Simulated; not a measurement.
## Single-point calculation, with input and output: Cr (part 1 of 3)

The run: single-point calculation of Cr (slab, 3 atoms in the cell). Method and program: DFT, r2SCAN, PAW with the program's default frozen-core files, scalar-relativistic.

The run did not end well. It belongs to a series of runs on one base structure; here: no images along the normal, PAW files. Figures and captions count atoms from 1; the log counts them from 0 in places.

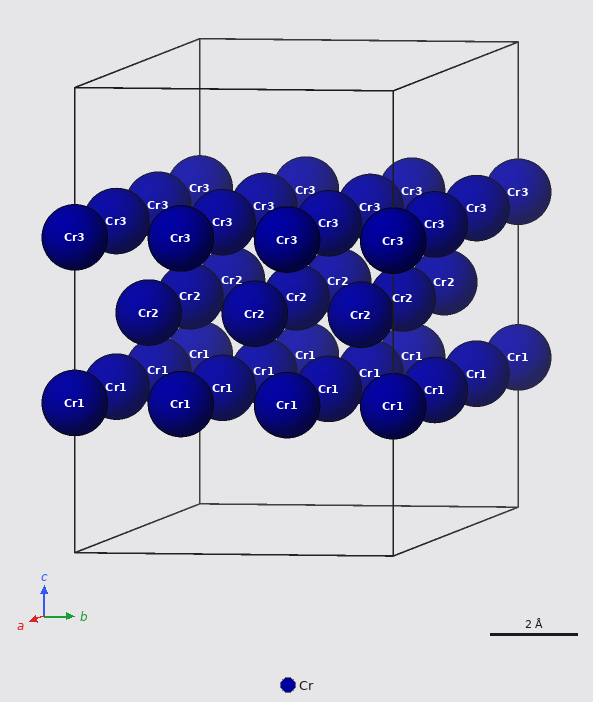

*The structure as given in the input (spheres-only view of the 3 × 3 repeat of the cell, with the vacuum cut short, seen slightly off an axis; atoms are numbered from 1 in the order of the input).*

## Input file
```yaml
crystal:
  lattice:
    - [2.4503953683, 0.0, 0.0]
    - [-0.8167984561, 2.3102549086, 0.0]
    - [0.0, 0.0, 20.0015]
  atoms:
    - { symbol: Cr, position: [0.0, 0.0, 0.4032621248], spin: 2.0 }
    - { symbol: Cr, position: [0.5, 0.5, 0.5], spin: 2.0 }
    - { symbol: Cr, position: [0.0, 0.0, 0.5967378752], spin: 2.0 }
  periodic: [true, true, false]
magnetization:
  spin_polarized: true
kpoints:
  mp_grid: { grid: [16, 16, 1] }
scf:
  occupations: { method: fermi_dirac, width: 0.08 }
hamiltonian:
  xc: r2scan
  pseudopotentials: { kind: paw }
output:
  forces: true
  stress: true
  eigenvalues: true
```

Run on 2 threads of Arm Neoverse V1, 24 GiB of memory available, shared host.

Launched with:
```bash
dft run input.yaml --threads 2 --pin off --max-ram 6144MiB --backend cpu --events-out ev --progress --plain --runs-dir out
```

## Log
```
Warning: crystal.periodic: the lattice vector that does not repeat stood 0.000° off the slab's normal, 20.002 Å along it as the deck builds it. The run solves the slab on a vector along the normal, 31.540 Å long, with every atom where it was (on the deck's vector they left 16.13 Å outside them, and the widest stretch free of ions among them is 1.93 Å). A fractional position that the run reports is one of the run's cell, which starts as this one, and not of the deck's: it goes into a deck with that cell's vectors. The slab on that cell runs as it stands in a deck that lists each atom with its symbol and moment, types crystal.periodic and leaves out crystal.checkpoint, crystal.saddle_side, crystal.structure_sha256, crystal.space_group, crystal.setting, crystal.reduce_to_primitive, crystal.supercell, crystal.defects and each atom's wyckoff. Where those keys changed the vectors of the plane, lay the indices of each lattice_plane and lattice_line anew on these rows. Along the normal they count this vector already. An outside_sphere can name other atoms there (type this run's as sites). In the order of the run's atom list the slab is: crystal.lattice: [[2.4503953683, 0.0, 0.0], [-0.8167984561, 2.3102549086, 0.0], [0.0, -0.0, 31.5396104432512]]; position: [0.0, 0.0, 0.25573706446691763]; position: [0.5, 0.5, 0.31708540021425496]; position: [0.0, 0.0, 0.37843373596159224];
crystal.periodic: the lattice vector that does not repeat stood 0.000° off the slab's normal, 20.002 Å along it as the deck builds it. The run solves the slab on a vector along the normal, 31.540 Å long, with every atom where it was (on the deck's vector they left 16.13 Å outside them, and the widest stretch free of ions among them is 1.93 Å). A fractional position that the run reports is one of the run's cell, which starts as this one, and not of the deck's: it goes into a deck with that cell's vectors. The slab on that cell runs as it stands in a deck that lists each atom with its symbol and moment, types crystal.periodic and leaves out crystal.checkpoint, crystal.saddle_side, crystal.structure_sha256, crystal.space_group, crystal.setting, crystal.reduce_to_primitive, crystal.supercell, crystal.defects and each atom's wyckoff. Where those keys changed the vectors of the plane, lay the indices of each lattice_plane and lattice_line anew on these rows. Along the normal they count this vector already. An outside_sphere can name other atoms there (type this run's as sites). In the order of the run's atom list the slab is: crystal.lattice: [[2.4503953683, 0.0, 0.0], [-0.8167984561, 2.3102549086, 0.0], [0.0, -0.0, 31.5396104432512]]; position: [0.0, 0.0, 0.25573706446691763]; position: [0.5, 0.5, 0.31708540021425496]; position: [0.0, 0.0, 0.37843373596159224];
Engine: dft, aarch64-unknown-linux-gnu
Pseudopotentials: kind: paw
Pseudopotential: Cr, paw, valence charge 14, recommended cutoff 500 eV (meta_gga), Cr.paw
Functional definition: r2SCAN
  parameter k0 = 0.174
  parameter k1 = 0.065
  parameter a1 = 4.9479
  exchange = r2scan_x(k0 = k0, k1 = k1, a1 = a1)
  correlation = r2scan_c
Crystal: 3 atoms, lattice volume = 178.547 Å³
Basis set: ecut = 500 eV, 4625 PW (Γ), exchange–correlation on 72×72×960 points (64 copies of the dense FFT grid, shifted against one another)
Bands: 29, of which v1, the nominal top of the filled ones, is band 21 counted from 1 (20 counted from 0)
Symmetry: 8 space group operations
Space group: Cmmm (ITA 65), of the structure as read, at distance tolerance 5.6e-5 Å
Magnetic group: BNS 65.481 (UNI 579), of the structure as read, at distance tolerance 5.6e-5 Å
k-points: 73 of 256
Non-local potential: Cr, projectors of the file, l = 0: 3, l = 1: 2, l = 2: 3, l = 3: 1
PAW form: soft (Blöchl's): semilocal exchange-correlation on the pseudo side does not see the compensation charge
PAW frozen core: Cr, regenerated for the run's functional (the file was generated under x = pbe(κ = 0.804, μ = 0.2195149727645171), c = pbe(β = 0.06672455060314922))
PAW one-centre angular grid: Cr, 590 points (default); XC on 160 Gauss nodes
Initial density: superposition of atomic densities (neutral atoms: chi_scale 0, normalization atom)
Starting moments: Σ|m| = 6 μB on 3 of 3 sites
Initial wavefunctions: pseudopotential atomic-orbital guess
Functional: x = r2scan, c = r2scan; τ floored in thin density (d = 2e-4 eV/Å³)
```

The run behind this (3 atoms in its input) was stopped at its time limit after 4.8 min of wall time on 2 threads of Arm Neoverse V1. The machine was shared with other jobs. The program was a development build.
